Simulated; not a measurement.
W3Se2: single-point calculation

System: W3Se2 (5 atoms in the cell).
Method: DFT PBE, scalar-relativistic, plane waves, PAW, no spin polarisation.

The structure was built on a prototype by a generator; it need not be a known phase. It belongs to a series of runs on one base structure; here: A-type sesquioxide type (P-3m1, No. 164). Figures and captions count atoms from 1; the log counts them from 0 in places.

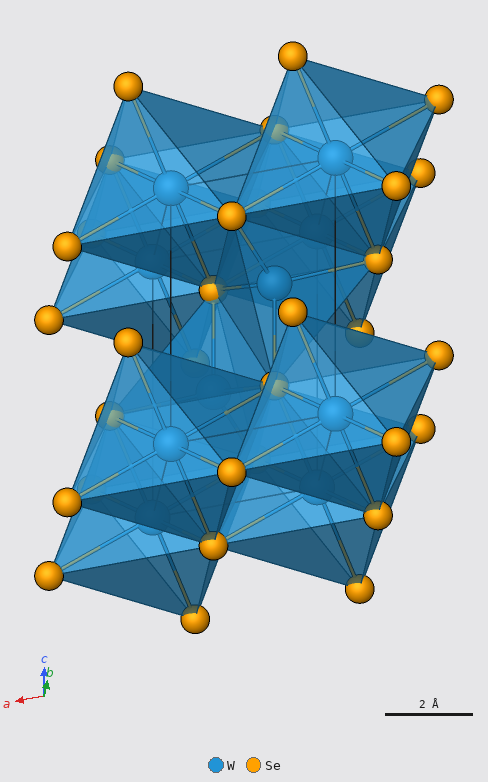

**Figure 1.** The input geometry (polyhedral view of the cell of the calculation, seen at an oblique angle; polyhedra are completed across the faces of the cell).

## Input
```yaml
crystal:
  lattice:
    - [4.1751762634, 0.0, 0.0]
    - [-2.0875881317, 3.6158087093, 0.0]
    - [0.0, 0.0, 6.4958960646]
  atoms:
    - { symbol: W, position: [0.0, 0.0, 0.0] }
    - { symbol: W, position: [0.3333333333, 0.6666666667, 0.645] }
    - { symbol: W, position: [0.6666666667, 0.3333333333, 0.355] }
    - { symbol: Se, position: [0.3333333333, 0.6666666667, 0.245] }
    - { symbol: Se, position: [0.6666666667, 0.3333333333, 0.755] }
basis:
  ecutwfc: 420
kpoints:
  mp_grid: { grid: [6, 6, 4] }
hamiltonian:
  xc: pbe
scf:
  occupations: { method: gaussian, width: 0.1 }
  lower_state_search: "off"
output:
  forces: true
  stress: true
  eigenvalues: true
```

Run on 1 thread of Intel Xeon (Sapphire Rapids), 176 GiB of memory available, shared host.

Launch command:
```bash
dft run input.yaml --threads 1 --pin off --max-ram 2560MiB --backend cpu --events-out ev --progress --plain --runs-dir out
```

## What the program printed
```
Engine: dft, x86_64-unknown-linux-gnu
Pseudopotentials: kind: paw
Pseudopotential: W, paw, valence charge 14, recommended cutoff 420 eV (normal), W.paw
Pseudopotential: Se, paw, valence charge 16, recommended cutoff 420 eV (normal), Se.paw
Functional definition: PBE
  parameter kappa = 0.804
  parameter beta = 0.06672455060314922
  exchange = pbe_x(kappa = kappa, mu = beta*pi^2/3)
  correlation = pbe_c(beta = beta)
Crystal: 5 atoms, lattice volume = 98.066 Å³
Basis set: ecut = 420 eV, 1911 PW (Γ), exchange–correlation on 60×60×90 points (8 copies of the dense FFT grid, shifted against one another)
Bands: 45, of which v1, the nominal top of the filled ones, is band 37 counted from 1 (36 counted from 0)
Symmetry: 12 space group operations
Space group: P-3m1 (ITA 164), of the structure as read, at distance tolerance 4.6e-5 Å
k-points: 24 of 144
Non-local potential: W, projectors of the file, l = 0: 3, l = 1: 2, l = 2: 2, l = 3: 1
Non-local potential: Se, projectors of the file, l = 0: 2, l = 1: 2, l = 2: 3, l = 3: 1
PAW form: soft (Blöchl's): semilocal exchange-correlation on the pseudo side does not see the compensation charge
PAW one-centre angular grid: W, 590 points (default); XC on 64 Gauss nodes
PAW one-centre angular grid: Se, 590 points (default); XC on 64 Gauss nodes
Initial density: superposition of atomic densities (neutral atoms: chi_scale 0, normalization atom), corrected by the library's trained network
Initial wavefunctions: pseudopotential atomic-orbital guess
Functional: x = pbe(κ = 0.804, μ = 0.2195149727645171), c = pbe(β = 0.06672455060314922)
SCF iter   1: F=—  HF=-42086.542883 eV  |F-HF|=—  |Δ(HF+E_count)|=         —  Δρ=1.17e-2  dr2=5.15e-1  ethr=1.77e-3  ⟨swp⟩=5.6  Hψ=4197  notcnv=0
preconditioner: auto → Kerker (q_TF=auto, 2.603 Å⁻¹)  [metal: Δε(μ)=0.017 eV  Ē_g=6.619 eV  σ=0.100 eV  W_gap=0.10  n_scr=34 (ndim 8)  ℏωp=20.5 eV  f_vac=0.000  D(μ)=7.72/eV (n_scr^D=96)]
SCF iter   2: F=—  HF=-42086.522543 eV  |F-HF|=—  |Δ(HF+E_count)|=   2.03e-2  Δρ=5.83e-3  dr2=1.45e-1  ethr=6.96e-4  ⟨swp⟩=1.0  Hψ=1272  notcnv=0
SCF iter   3: F=—  HF=-42086.513541 eV  |F-HF|=—  |Δ(HF+E_count)|=   9.00e-3  Δρ=1.15e-3  dr2=1.79e-3  ethr=1.95e-4  ⟨swp⟩=1.2  Hψ=1044  notcnv=0
SCF iter   4: F=—  HF=-42086.513273 eV  |F-HF|=—  |Δ(HF+E_count)|=   2.68e-4  Δρ=2.45e-4  dr2=1.47e-4  ethr=2.41e-6  ⟨swp⟩=2.0  Hψ=1354  notcnv=0
SCF iter   5: F=—  HF=-42086.513262 eV  |F-HF|=—  |Δ(HF+E_count)|=   1.08e-5  Δρ=1.19e-4  dr2=2.84e-5  ethr=1.98e-7  ⟨swp⟩=2.3  Hψ=1830  notcnv=0
SCF iter   6: F=—  HF=-42086.513206 eV  |F-HF|=—  |Δ(HF+E_count)|=   5.56e-5  Δρ=4.26e-5  dr2=3.64e-6  ethr=3.84e-8  ⟨swp⟩=2.0  Hψ=1823  notcnv=0
SCF iter   7: F=—  HF=-42086.513204 eV  |F-HF|=—  |Δ(HF+E_count)|=   2.76e-6  Δρ=1.77e-5  dr2=4.66e-7  ethr=4.91e-9  ⟨swp⟩=2.0  Hψ=1861  notcnv=0
SCF iter   8: F=-42086.513204 eV  HF=-42086.513204 eV  |F-HF|=1.69e-8  |Δ(HF+E_count)|=   8.11e-8  Δρ=6.12e-6  dr2=6.93e-8  ethr=1.35e-10  ⟨swp⟩=9.4  Hψ=4139  notcnv=0
SCF 1 converged in 8 iterations: F = -42086.513204 eV  dr2 = 6.93e-8
  greatest PAW one-centre occupation: 1.000 electrons in one spin orbital (limit 2), on the Se atom at site 4 (counted from 0), in its partial waves of l = 2
SCF converged after 8 iterations
Free energy (F): -42086.513204 eV
Harris-Foulkes:  -42086.513204 eV  (|F-HF|=1.69e-8)
Internal energy: -42086.470409 eV  (E = F + TS)
E sigma→0 (E₀):  -42086.491806 eV
Entropy (-TS):   -0.042795 eV (-8.559 meV/atom)
Fermi energy:    15.922522 eV
--- Per-component energies (eV) ---
  E_band       = -1105.059186
  E_kinetic    = 1580.419087
  E_local      = -6937.900039  (includes V_loc(G=0)·N_el)
  E_nonlocal   = -1176.681413
  E_hartree    = 3140.854000
  E_xc         = -1001.740656
  E_vxc        = -903.497961  (∫ρ·V_xc dr)
  E_paw        = -29517.394158  (= ΣΔE_a)
  E_vpaw       = 50.886411  (= ΣTr[D̂ρ^β])
  E_aug_tail   = -0.001386  (compensation charges beyond the density's cutoff)
  E_ewald      = -8174.025843
  E_smearing   = -0.042795  (= −TS)
  E_closure    = 0.000000  (closes the sum)
  Σ components = -42086.513204   (vs F -42086.513204, Δ=0.00e0)
--- Forces (eV/Å), atoms counted from 1 ---
  atom   1  W     -0.00000000    -0.00000000     0.00000000
  atom   2  W     -0.00000000    -0.00000000     0.19237603
  atom   3  W     -0.00000000     0.00000000    -0.19237603
  atom   4  Se     0.00000000     0.00000000    -0.29858653
  atom   5  Se     0.00000000    -0.00000000     0.29858653
  max |Σ_I F_I| component: 9.25e-18 eV/Å
--- Stress (GPa, compression-positive) ---
      -10.620255      -0.000000      -0.000000
       -0.000000     -10.620255      -0.000000
       -0.000000      -0.000000     -16.024412
  P = ⅓ Tr σ = -12.4216 GPa (-124.216 kbar)
--- Band table (eV; the first three rows and the last of 24) ---
  k-point 0: bands = ["-58.4925", "-58.2707", "-58.2493", "-33.6804", "-33.6791", "-33.6649", "-33.6649", "-33.6645", "-33.6645", "-33.6392", "-33.6392", "-33.6391", "-33.6391", "-22.7811", "-22.6720", "-22.6720", "-22.6167", "-22.6167", "-22.5868", "-22.4984", "-22.4984", "-22.4379", "0.0589", "0.9089", "8.6562", "9.9652", "9.9652", "10.1241", "10.1241", "10.8935", "13.0772", "13.0772", "14.3835", "14.6856", "15.6714", "15.6714", "16.2116", "16.2856", "16.2856", "16.4470", "16.4470", "16.9197", "18.2117", "18.2117", "19.0225"]
  k-point 1: bands = ["-58.4925", "-58.2707", "-58.2493", "-33.6804", "-33.6792", "-33.6649", "-33.6649", "-33.6645", "-33.6645", "-33.6392", "-33.6392", "-33.6391", "-33.6391", "-22.7835", "-22.6748", "-22.6748", "-22.6123", "-22.6123", "-22.5789", "-22.5000", "-22.5000", "-22.4435", "0.1789", "0.7810", "8.6172", "9.7260", "9.7260", "10.3892", "10.3892", "10.6175", "13.3589", "13.3589", "14.5505", "14.9514", "14.9514", "15.2558", "15.6528", "15.6528", "16.2575", "17.1618", "17.5320", "17.5320", "18.7434", "18.7434", "19.1419"]
  k-point 2: bands = ["-58.4925", "-58.2708", "-58.2493", "-33.6804", "-33.6792", "-33.6649", "-33.6649", "-33.6646", "-33.6646", "-33.6392", "-33.6392", "-33.6391", "-33.6391", "-22.7858", "-22.6773", "-22.6773", "-22.6081", "-22.6081", "-22.5705", "-22.5017", "-22.5017", "-22.4497", "0.4633", "0.4884", "8.5918", "9.6074", "9.6074", "10.3660", "10.5348", "10.5348", "14.0577", "14.0577", "14.1139", "14.1139", "14.6473", "15.2088", "15.2088", "15.8257", "16.7335", "17.1307", "18.3696", "18.3696", "19.5275", "19.5275", "19.5688"]
  k-point 23: bands = ["-58.4922", "-58.2598", "-58.2598", "-33.6799", "-33.6799", "-33.6649", "-33.6646", "-33.6642", "-33.6642", "-33.6386", "-33.6386", "-33.6381", "-33.6381", "-22.7881", "-22.7115", "-22.7115", "-22.6306", "-22.6169", "-22.6169", "-22.4922", "-22.4451", "-22.4451", "1.0325", "1.0325", "8.8363", "8.8363", "9.1658", "10.5375", "10.5872", "10.5872", "13.2211", "13.8279", "13.9579", "13.9579", "14.4134", "15.9540", "16.2306", "16.2306", "16.5224", "16.5224", "17.7268", "17.7268", "18.1630", "18.1630", "19.0830"]
```

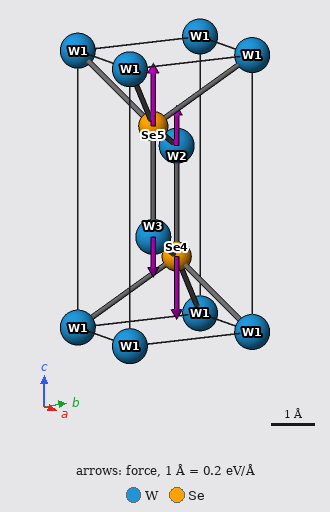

**Figure 2.** Forces on the atoms as pink arrows (ball-and-stick view of the cell of the calculation, seen slightly off an axis; atoms are numbered from 1 in the order of the input). The largest act on Se4, Se5 (0.30 eV/Å); W2, W3 (0.19 eV/Å). The geometry is not a stationary point of this energy.

## Summary

| quantity | value |
| --- | --- |
| outcome | converged |
| space group (tolerance 0.01 Å) | P-3m1 (164) |
| electrons treated | 74 |
| free energy | −42086.5132 eV |
| Fermi energy | 15.923 eV |
| gap on the k-point mesh | none (metallic) |
| pressure | −12.42 GPa |
| largest force (length of the vector) | 0.299 eV/Å |
| wall time | 4.6 s |
| peak memory | 0.43 GiB |

## Remarks

Spin–orbit coupling is left out, which matters for W. The cell is under a tension of 12.4 GPa at this level, so it is not at its equilibrium volume.
